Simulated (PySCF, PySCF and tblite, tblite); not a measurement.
# C₄H₅NSe: a path driven as rotation about a bond, and NMR exchange

Aim: the barrier and rate of rotation about a bond in C₄H₅NSe (`C#CC(=[Se])NC`), and what it does to NMR lines.

Programs: PySCF 2.14.0 with density-fitted response routines of our own, and tblite 0.8.0. All values are computed, except where a source is named. Atoms count from 0 throughout.

### Step 1. The molecule as given

11 atoms, charge 0, multiplicity 1; geometry from: force field or distance geometry start.

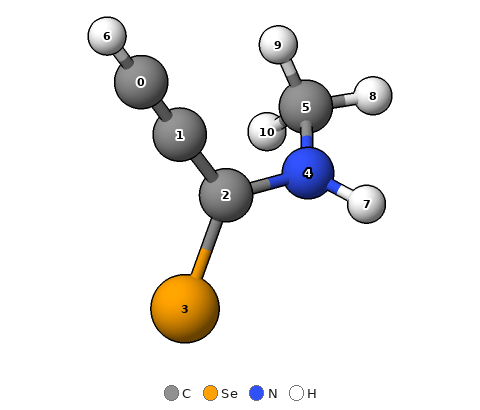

The starting geometry (carbon grey, selenium orange, nitrogen blue, hydrogen white), atoms numbered.

### Step 2. GFN2-xTB relaxation, start minimum

The job: settings as JSON, then the geometry in Å.

```
{"job": {"xc": "GFN2-xTB", "basis": "xTB", "kind": "relax"}, "charge": 0, "multiplicity": 1}
C      2.574800    -0.586600    -0.498700
C      1.589300     0.117800    -0.335400
C      0.436200     0.930000    -0.123200
Se     0.270600     2.670900    -0.807600
N     -0.708100     0.459900     0.621700
C     -1.497900    -0.622600     0.034600
H      3.435700    -1.204600    -0.648600
H     -0.953400     0.892900     1.550000
H     -2.335300    -0.887500     0.711000
H     -0.837500    -1.503300    -0.139100
H     -1.969200    -0.264200    -0.902300
```

On the command line:

```sh
$ OMP_NUM_THREADS=1 python ens_run.py task.json out
```

One launch serves the whole session.

Output:

```text
step      E/eV     max force
  0    -465.00025    1.965
  1    -465.15970    1.693
  2    -465.20745    4.403
  3    -465.35400    0.936
  4    -465.39058    0.592
  5    -465.46367    1.155
  6    -465.50640    1.168
  7    -465.57978    0.966
  8    -465.60996    0.610
  9    -465.63779    0.535
 10    -465.67576    0.711
 11    -465.70954    0.656
 12    -465.73417    0.442
 13    -465.75500    0.550
 14    -465.77520    0.530
 15    -465.80176    0.712
 16    -465.84179    0.548
 17    -465.87026    0.640
 18    -465.90541    0.676
 19    -465.94753    0.853
 20    -465.99052    1.005
 21    -466.03265    0.724
 22    -466.06735    0.509
 23    -466.08672    0.726
 24    -466.10823    0.486
 25    -466.13725    0.366
 26    -466.14335    0.239
 27    -466.14803    0.173
 28    -466.15192    0.181
 29    -466.15676    0.270
 30    -466.16013    0.179
 31    -466.16190    0.098
 32    -466.16321    0.118
 33    -466.16548    0.167
 34    -466.16898    0.224
 35    -466.17209    0.157
 36    -466.17382    0.105
 37    -466.17483    0.092
 38    -466.17557    0.086
 39    -466.17617    0.073
 40    -466.17657    0.062
 41    -466.17681    0.047
 42    -466.17700    0.047
 43    -466.17720    0.057
 44    -466.17739    0.053
 45    -466.17758    0.050
 46    -466.17780    0.055
 47    -466.17807    0.054
 48    -466.17835    0.053
 49    -466.17862    0.056
 50    -466.17888    0.046
 51    -466.17916    0.048
 52    -466.17941    0.042
 53    -466.17959    0.041
 54    -466.17971    0.035
 55    -466.17984    0.029
 56    -466.17996    0.027
 57    -466.18004    0.020
 58    -466.18006    0.009
 59    -466.18007    0.006
 60    -466.18008    0.007
 61    -466.18008    0.005
 62    -466.18008    0.004
 63    -466.18009    0.005
 64    -466.18009    0.007
 65    -466.18010    0.009
 66    -466.18011    0.014
 67    -466.18011    0.015
 68    -466.18012    0.011
 69    -466.18013    0.008
 70    -466.18014    0.011
 71    -466.18016    0.013
 72    -466.18017    0.012
 73    -466.18019    0.009
 74    -466.18020    0.012
 75    -466.18022    0.019
 76    -466.18025    0.020
 77    -466.18027    0.016
 78    -466.18029    0.012
 79    -466.18031    0.020
 80    -466.18035    0.033
 81    -466.18041    0.045
 82    -466.18051    0.043
 83    -466.18060    0.023
 84    -466.18067    0.022
 85    -466.18071    0.020
 86    -466.18072    0.029
 87    -466.18075    0.013
 88    -466.18076    0.007
 89    -466.18077    0.003
 90    -466.18077    0.004
 91    -466.18077    0.003
```

Relaxing gained 1.181 eV and moved the atoms by 0.65 Å on average (rms).

### Step 3. Relaxed scan, rotation

The job: settings as JSON, then the geometry in Å.

```
{"job": {"xc": "GFN2-xTB", "basis": "xTB", "coordinate": [["t", [1, 2, 4, 5], 0.25], ["t", [1, 2, 4, 7], 0.25], ["t", [3, 2, 4, 5], 0.25], ["t", [3, 2, 4, 7], 0.25]], "kind": "drive"}, "charge": 0, "multiplicity": 1}
C      2.312240    -0.652965    -0.582268
C      1.398980     0.079546    -0.302871
C      0.414174     1.028460     0.022624
Se     0.878449     2.765710     0.187914
N     -0.846413     0.631210     0.204194
C     -1.340468    -0.714862     0.101070
H      3.103211    -1.298071    -0.826930
H     -1.511521     1.357324     0.436601
H     -1.778667    -1.032278     1.050214
H     -0.518135    -1.381570    -0.152622
H     -2.106426    -0.779833    -0.675334
```

Output:

```text
point  coordinate     E/eV
  0    104.200     -466.13815
  1    118.500     -466.01487
  2    133.100     -465.82387
  3    148.100     -465.60337
  4    163.800     -465.41819
  5    179.900     -465.34175
  6    196.100     -465.41176
  7    211.700     -465.59322
  8    226.800     -465.80044
  9    241.400     -465.98215
 10    255.700     -466.10194
 11    270.000     -466.14095
```

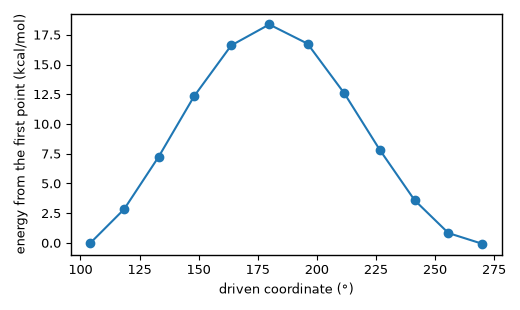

Energy along the scan.

### Step 4. Nudged elastic band, leg 1

Changed since step 3:

```diff
@@ -1,2 +1,2 @@
-{"job": {"xc": "GFN2-xTB", "basis": "xTB", "coordinate": [["t", [1, 2, 4, 5], 0.25], ["t", [1, 2, 4, 7], 0.25], ["t", [3, 2, 4, 5], 0.25], ["t", [3, 2, 4, 7], 0.25]], "kind": "drive"}, "charge": 0, "multiplicity": 1}
+{"job": {"xc": "GFN2-xTB", "basis": "xTB", "kind": "neb"}, "charge": 0, "multiplicity": 1}
 C      2.312240    -0.652965    -0.582268
```

Output:

```text
image   E - E0 / eV
  0       0.0000
  1       0.1515
  2       0.5337
  3       0.8384
  4       0.5349
  5       0.1550
  6       0.0394
```

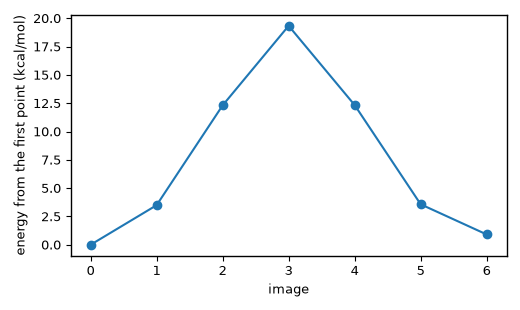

Energy along the band.

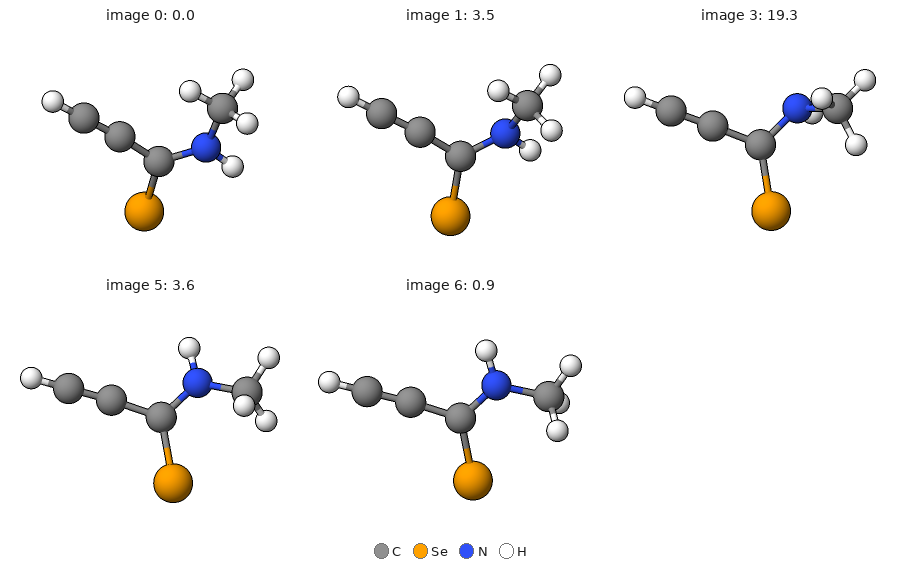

Images along the band, with energies in kcal/mol.

### Step 5. Saddle search, leg 1

The job: settings as JSON, then the geometry in Å.

```
{"job": {"xc": "GFN2-xTB", "basis": "xTB", "kind": "saddle"}, "charge": 0, "multiplicity": 1}
C      2.681122    -0.323402    -0.863767
C      1.651130     0.116353    -0.416089
C      0.477430     0.646507     0.125484
Se     0.567153     1.767232     1.525944
N     -0.715217     0.222298    -0.492466
C     -1.587933    -0.530863     0.396100
H      3.572616    -0.712224    -1.259490
H     -1.221005     1.023637    -0.863211
H     -1.853395     0.025878     1.305933
H     -1.075878    -1.448401     0.686256
H     -2.496022    -0.787016    -0.144694
```

Output:

```text
step      E/eV     max force
  0    -465.34237   0.0290
  1    -465.34188   0.0115
  2    -465.34188   0.0010
lowest wavenumbers (cm-1): -231.3 115.9 165.4 189.0 228.5 360.0
```

Point group C1; 1 imaginary mode, 231i cm⁻¹, carried by H7, C5, N4, C1. Steps downhill from it reached both ends.

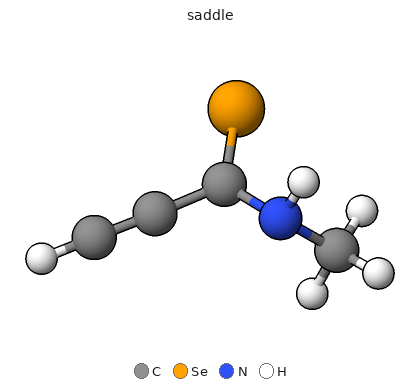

The saddle point.

### Step 6. Saddle search, other pyramid

The job: settings as JSON, then the geometry in Å.

```
{"job": {"xc": "GFN2-xTB", "basis": "xTB", "kind": "saddle"}, "charge": 0, "multiplicity": 1}
C      2.693959    -0.310715    -0.869862
C      1.655250     0.115449    -0.428932
C      0.480666     0.632067     0.124177
Se     0.580872     1.745069     1.530554
N     -0.714561     0.207899    -0.487732
C     -0.823417     0.588120    -1.888211
H      3.591693    -0.687943    -1.262690
H     -0.809863    -0.801505    -0.402042
H      0.013168     0.223217    -2.500024
H     -0.849957     1.676230    -1.947573
H     -1.755654     0.189731    -2.282146
```

Output:

```text
step      E/eV     max force
  0    -465.28421   0.6979
  1    -465.32886   0.1772
  2    -465.33177   0.0287
  3    -465.33184   0.0124
  4    -465.33185   0.0017
lowest wavenumbers (cm-1): -191.1 107.4 163.2 190.2 267.0 287.0
```

Point group C1; 1 imaginary mode, 191i cm⁻¹, carried by C5, H7, N4, H9. Steps downhill from it reached both ends.

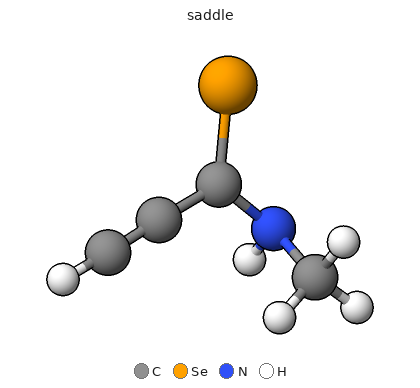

The saddle point.

### Step 7. DFT refinement, start: PBE0-D3(BJ)/def2-SVP

The job: settings as JSON, then the geometry in Å.

```
{"job": {"xc": "PBE0", "basis": "def2-SVP", "kind": "refine"}, "charge": 0, "multiplicity": 1}
C      2.312240    -0.652965    -0.582268
C      1.398980     0.079546    -0.302871
C      0.414174     1.028460     0.022624
Se     0.878449     2.765710     0.187914
N     -0.846413     0.631210     0.204194
C     -1.340468    -0.714862     0.101070
H      3.103211    -1.298071    -0.826930
H     -1.511521     1.357324     0.436601
H     -1.778667    -1.032278     1.050214
H     -0.518135    -1.381570    -0.152622
H     -2.106426    -0.779833    -0.675334
```

Output:

```text
step      E/eV     max force
  0    -71040.35137   1.1131
  1    -71040.39608   0.5423
  2    -71040.39767   0.5959
  3    -71040.40165   0.1005
  4    -71040.40181   0.0306
  5    -71040.40182   0.0020
```

Run time: 65 s. Hardware: 1 thread of Intel Xeon Platinum 8375C at 2.90GHz, shared host; peak memory 0.58 GiB.

Relaxing gained 0.050 eV and moved the atoms by 0.04 Å on average (rms).

**DFT refinement, saddle of leg 1: PBE0-D3(BJ)/def2-SVP**

The job: settings as JSON, then the geometry in Å.

```
{"job": {"xc": "PBE0", "basis": "def2-SVP", "kind": "refine"}, "charge": 0, "multiplicity": 1}
C      2.693959    -0.310715    -0.869862
C      1.655250     0.115449    -0.428932
C      0.480666     0.632067     0.124177
Se     0.580872     1.745069     1.530554
N     -0.714561     0.207899    -0.487732
C     -1.601220    -0.525616     0.403084
H      3.591693    -0.687943    -1.262690
H     -1.209521     1.007827    -0.875611
H     -1.870299     0.040686     1.305438
H     -1.100311    -1.445379     0.705304
H     -2.506527    -0.779345    -0.143730
```

Output:

```text
step      E/eV     max force
  0    -71039.35068   1.0625
  1    -71039.38719   0.3647
  2    -71039.39064   0.4104
  3    -71039.39028   0.1009
  4    -71039.39306   0.0717
  5    -71039.39290   0.0597
  6    -71039.39323   0.0047
```

It took 86 s on 1 thread of Intel Xeon Platinum 8375C at 2.90GHz, shared host; peak memory 0.61 GiB.

Relaxing gained 0.043 eV and moved the atoms by 0.06 Å on average (rms).

**DFT refinement: PBE0-D3(BJ)/def2-SVP**

The job: settings as JSON, then the geometry in Å.

```
{"job": {"xc": "PBE0", "basis": "def2-SVP", "kind": "refine"}, "charge": 0, "multiplicity": 1}
C      2.741430    -0.324365    -0.867255
C      1.720767     0.123393    -0.406026
C      0.510344     0.610254     0.104742
Se     0.466562     1.752824     1.463503
N     -0.702910     0.192265    -0.486468
C     -0.840925     0.596797    -1.878305
H      3.645216    -0.699284    -1.248607
H     -0.803093    -0.817163    -0.405456
H     -0.056178     0.193738    -2.532688
H     -0.806064     1.685358    -1.921117
H     -1.812993     0.263801    -2.236804
```

Output:

```text
step      E/eV     max force
  0    -71039.31601   1.1450
  1    -71039.36094   0.1383
  2    -71039.36156   0.1964
  3    -71039.36288   0.0436
  4    -71039.35730   0.2157
  5    -71039.36297   0.0201
  6    -71039.36303   0.0094
```

Run time: 94 s. Hardware: 1 thread of Intel Xeon Platinum 8375C at 2.90GHz, shared host; peak memory 0.61 GiB.

The energy fell by 0.047 eV, and the atoms moved 0.04 Å (root mean square).

### Step 8. DFT refinement, end: PBE0-D3(BJ)/def2-SVP

The job: settings as JSON, then the geometry in Å.

```
{"job": {"xc": "PBE0", "basis": "def2-SVP", "kind": "refine"}, "charge": 0, "multiplicity": 1}
C      2.728450     0.168256    -1.241354
C      1.716845     0.156869    -0.590402
C      0.588921     0.175412     0.251850
Se     0.784014     0.643035     1.982708
N     -0.583549    -0.164048    -0.293727
C     -1.812879    -0.182478     0.451673
H      3.606774     0.174944    -1.815783
H     -0.610523    -0.390363    -1.277267
H     -2.073765     0.826077     0.783648
H     -1.696521    -0.803466     1.343119
H     -2.610638    -0.579963    -0.169216
```

Output:

```text
step      E/eV     max force
  0    -71040.41494   1.0800
  1    -71040.45944   0.3102
  2    -71040.45983   0.2355
  3    -71040.46170   0.1502
  4    -71040.45415   0.8595
  5    -71040.46203   0.0304
  6    -71040.46225   0.0304
  7    -71040.46228   0.0095
```

Wall time 91 s (1 thread of Intel Xeon Platinum 8375C at 2.90GHz, shared host); peak memory 0.57 GiB.

The energy fell by 0.047 eV, and the atoms moved 0.07 Å (root mean square).

### Step 9. Shieldings, start: PBE0/pcSseg-1

The job: settings as JSON, then the geometry in Å.

```
{"job": {"kind": "nmr", "xc": "PBE0", "basis": "pcSseg-1", "pop": false}, "charge": 0, "multiplicity": 1}
C      2.282840    -0.680953    -0.579973
C      1.411134     0.116728    -0.298762
C      0.406230     1.074892     0.030894
Se     0.864716     2.811955     0.198712
N     -0.848872     0.635043     0.203031
C     -1.326894    -0.718285     0.097654
H      3.076277    -1.361626    -0.829317
H     -1.511590     1.369461     0.435810
H     -1.758909    -1.060241     1.052165
H     -0.491419    -1.379781    -0.162783
H     -2.098089    -0.804523    -0.684838
```

Output:

```text
coarse grid: 45536 points
cycle   1  E = -2610.7782506892  dE = -1.694e-01  |g| = 7.201e-01  |ddm| = 3.432e+00
cycle   2  E = -2610.6482157215  dE =  1.300e-01  |g| = 8.095e-01  |ddm| = 1.726e+00
cycle   3  E = -2610.7821648622  dE = -1.339e-01  |g| = 4.864e-01  |ddm| = 1.546e+00
cycle   4  E = -2610.8407320406  dE = -5.857e-02  |g| = 8.112e-02  |ddm| = 5.460e-01
cycle   5  E = -2610.8411918691  dE = -4.598e-04  |g| = 6.263e-02  |ddm| = 8.809e-02
cycle   6  E = -2610.8421222731  dE = -9.304e-04  |g| = 1.238e-02  |ddm| = 5.074e-02
cycle   7  E = -2610.8421558087  dE = -3.354e-05  |g| = 5.077e-03  |ddm| = 1.596e-02
cycle   8  E = -2610.8421615083  dE = -5.700e-06  |g| = 1.084e-03  |ddm| = 4.458e-03
final grid: 95760 points
cycle   9  E = -2610.8421799731  dE =  8.355e-07  |g| = 2.020e-03  |ddm| = 5.118e-03
cycle  10  E = -2610.8421762191  dE =  3.754e-06  |g| = 4.112e-03  |ddm| = 8.236e-03
cycle  11  E = -2610.8421812206  dE = -5.001e-06  |g| = 4.987e-04  |ddm| = 5.456e-03
cycle  12  E = -2610.8421812778  dE = -5.726e-08  |g| = 9.938e-05  |ddm| = 5.009e-04
cycle  13  E = -2610.8421812803  dE = -2.487e-09  |g| = 2.597e-05  |ddm| = 9.125e-05
cycle  14  E = -2610.8421812805  dE = -1.769e-10  |g| = 6.427e-06  |ddm| = 2.984e-05
converged SCF energy = -2610.8421812805

GIAO shielding tensors (ppm)
atom      isotropic    diamagn.    paramagn.     s11        s22        s33       span
  0 C       82.804     257.435    -174.632     26.605     44.131    177.675    151.071
  1 C      106.994     253.914    -146.920      2.898     14.424    303.660    300.762
  2 C      -16.973     247.714    -264.687   -187.151     16.884    119.349    306.500
  3 Se     651.179    2996.787   -2345.608   -227.795    699.969   1481.362   1709.157
  4 N       98.443     324.652    -226.209    -40.496    142.238    193.587    234.084
  5 C      149.673     245.512     -95.840    125.759    139.121    184.139     58.379
  6 H       26.999      31.525      -4.526     23.145     23.852     33.999     10.854
  7 H       24.137      31.979      -7.842     18.013     25.438     28.961     10.948
  8 H       28.325      28.011       0.314     23.752     26.098     35.126     11.375
  9 H       27.233      29.333      -2.100     23.097     29.105     29.499      6.403
 10 H       28.328      27.895       0.433     23.753     26.106     35.124     11.372
```

It took 20 s on 1 thread of Intel Xeon Platinum 8375C at 2.90GHz, shared host; peak memory 0.7 GiB.

Key values: HOMO -5.85 eV, LUMO -1.97 eV; dipole 4.79 D.

### Step 10. Shieldings, saddle of leg 1: PBE0/pcSseg-1

The job: settings as JSON, then the geometry in Å.

```
{"job": {"kind": "nmr", "xc": "PBE0", "basis": "pcSseg-1", "pop": false}, "charge": 0, "multiplicity": 1}
C      2.715713    -0.299705    -0.907320
C      1.692607     0.132706    -0.409522
C      0.494653     0.632190     0.158404
Se     0.559774     1.735089     1.554585
N     -0.696721     0.179472    -0.465979
C     -1.623916    -0.517434     0.411013
H      3.624844    -0.677110    -1.339051
H     -1.157517     0.980811    -0.895019
H     -1.935132     0.075730     1.291672
H     -1.158567    -1.447422     0.770041
H     -2.515738    -0.794325    -0.168824
```

Output:

```text
coarse grid: 45536 points
cycle   1  E = -2610.7535377618  dE = -2.287e-01  |g| = 7.399e-01  |ddm| = 3.516e+00
cycle   2  E = -2610.7087658624  dE =  4.477e-02  |g| = 6.622e-01  |ddm| = 1.201e+00
cycle   3  E = -2610.7635740525  dE = -5.481e-02  |g| = 3.984e-01  |ddm| = 9.829e-01
cycle   4  E = -2610.8034864788  dE = -3.991e-02  |g| = 1.121e-01  |ddm| = 4.835e-01
cycle   5  E = -2610.8063004911  dE = -2.814e-03  |g| = 2.993e-02  |ddm| = 1.294e-01
cycle   6  E = -2610.8064618866  dE = -1.614e-04  |g| = 1.187e-02  |ddm| = 3.164e-02
cycle   7  E = -2610.8064992612  dE = -3.737e-05  |g| = 3.797e-03  |ddm| = 1.701e-02
cycle   8  E = -2610.8065039334  dE = -4.672e-06  |g| = 7.371e-04  |ddm| = 5.377e-03
final grid: 95760 points
cycle   9  E = -2610.8065419722  dE =  2.634e-07  |g| = 1.238e-03  |ddm| = 3.433e-03
cycle  10  E = -2610.8065405275  dE =  1.445e-06  |g| = 2.530e-03  |ddm| = 4.160e-03
cycle  11  E = -2610.8065423771  dE = -1.850e-06  |g| = 3.711e-04  |ddm| = 3.021e-03
cycle  12  E = -2610.8065424090  dE = -3.195e-08  |g| = 4.997e-05  |ddm| = 3.849e-04
cycle  13  E = -2610.8065424096  dE = -5.648e-10  |g| = 1.639e-05  |ddm| = 4.438e-05
converged SCF energy = -2610.8065424096

GIAO shielding tensors (ppm)
atom      isotropic    diamagn.    paramagn.     s11        s22        s33       span
  0 C       88.426     257.226    -168.799     17.965     63.414    183.900    165.935
  1 C       89.257     252.762    -163.505    -12.287     -9.636    289.694    301.981
  2 C      -85.660     250.239    -335.899   -325.010    -39.987    108.017    433.027
  3 Se   -1140.145    2997.475   -4137.620  -4189.697  -1145.897   1915.160   6104.857
  4 N      160.665     322.116    -161.451     68.047    179.232    234.716    166.670
  5 C      140.908     244.249    -103.340    105.685    135.789    181.251     75.566
  6 H       26.918      31.727      -4.809     22.305     24.133     34.316     12.011
  7 H       30.370      31.937      -1.568     24.088     27.876     39.145     15.057
  8 H       27.943      28.272      -0.329     23.268     27.801     32.758      9.490
  9 H       28.918      28.762       0.156     24.289     27.646     34.820     10.531
 10 H       28.264      27.844       0.420     24.846     26.351     33.595      8.749
```

Wall time 17 s (1 thread of Intel Xeon Platinum 8375C at 2.90GHz, shared host); peak memory 0.7 GiB.

Key values: HOMO -6.38 eV, LUMO -3.12 eV; dipole 1.39 D.

### Step 11. Shieldings, end: PBE0/pcSseg-1

The job: settings as JSON, then the geometry in Å.

```
{"job": {"kind": "nmr", "xc": "PBE0", "basis": "pcSseg-1", "pop": false}, "charge": 0, "multiplicity": 1}
C      2.706099     0.153556    -1.282238
C      1.738341     0.179228    -0.549813
C      0.596748     0.208100     0.307335
Se     0.764222     0.712292     2.029324
N     -0.561951    -0.157714    -0.261482
C     -1.816029    -0.191758     0.439880
H      3.579642     0.139941    -1.908046
H     -0.539105    -0.423076    -1.239310
H     -2.068239     0.805462     0.837048
H     -1.761713    -0.875390     1.303270
H     -2.600886    -0.526368    -0.250718
```

Output:

```text
coarse grid: 45536 points
cycle   1  E = -2610.7810672341  dE = -1.634e-01  |g| = 7.244e-01  |ddm| = 3.471e+00
cycle   2  E = -2610.6667964121  dE =  1.143e-01  |g| = 7.835e-01  |ddm| = 1.557e+00
cycle   3  E = -2610.7858703534  dE = -1.191e-01  |g| = 4.809e-01  |ddm| = 1.420e+00
cycle   4  E = -2610.8433843707  dE = -5.751e-02  |g| = 8.027e-02  |ddm| = 5.260e-01
cycle   5  E = -2610.8438609481  dE = -4.766e-04  |g| = 6.227e-02  |ddm| = 8.804e-02
cycle   6  E = -2610.8447971294  dE = -9.362e-04  |g| = 1.025e-02  |ddm| = 5.086e-02
cycle   7  E = -2610.8448183598  dE = -2.123e-05  |g| = 4.807e-03  |ddm| = 1.374e-02
cycle   8  E = -2610.8448235146  dE = -5.155e-06  |g| = 9.085e-04  |ddm| = 4.064e-03
final grid: 95760 points
cycle   9  E = -2610.8448216952  dE =  5.616e-07  |g| = 1.675e-03  |ddm| = 4.281e-03
cycle  10  E = -2610.8448191994  dE =  2.496e-06  |g| = 3.380e-03  |ddm| = 6.679e-03
cycle  11  E = -2610.8448225532  dE = -3.354e-06  |g| = 3.913e-04  |ddm| = 4.356e-03
cycle  12  E = -2610.8448225865  dE = -3.331e-08  |g| = 8.691e-05  |ddm| = 3.641e-04
cycle  13  E = -2610.8448225884  dE = -1.956e-09  |g| = 2.224e-05  |ddm| = 8.281e-05
cycle  14  E = -2610.8448225886  dE = -1.369e-10  |g| = 5.159e-06  |ddm| = 2.327e-05
converged SCF energy = -2610.8448225886

GIAO shielding tensors (ppm)
atom      isotropic    diamagn.    paramagn.     s11        s22        s33       span
  0 C       96.733     258.564    -161.831     36.220     52.400    201.579    165.359
  1 C      101.789     250.138    -148.349     -9.727     12.649    302.446    312.173
  2 C      -15.855     252.118    -267.974   -188.463     18.418    122.480    310.943
  3 Se     626.338    2997.577   -2371.239   -579.572    518.412   1940.173   2519.745
  4 N       90.668     327.359    -236.691    -60.678    165.175    167.506    228.184
  5 C      149.951     243.014     -93.064    126.742    150.246    172.865     46.124
  6 H       27.735      32.039      -4.305     23.615     23.959     35.629     12.013
  7 H       24.475      33.745      -9.270     18.155     24.673     30.598     12.443
  8 H       27.844      27.466       0.378     23.360     26.161     34.010     10.650
  9 H       27.834      27.491       0.343     23.344     26.178     33.981     10.637
 10 H       28.323      27.437       0.885     24.046     26.734     34.188     10.142
```

Run time: 18 s. Hardware: 1 thread of Intel Xeon Platinum 8375C at 2.90GHz, shared host; peak memory 0.71 GiB.

In short: HOMO -5.86 eV, LUMO -1.90 eV; dipole 4.38 D.

[end of part 1 of 2]
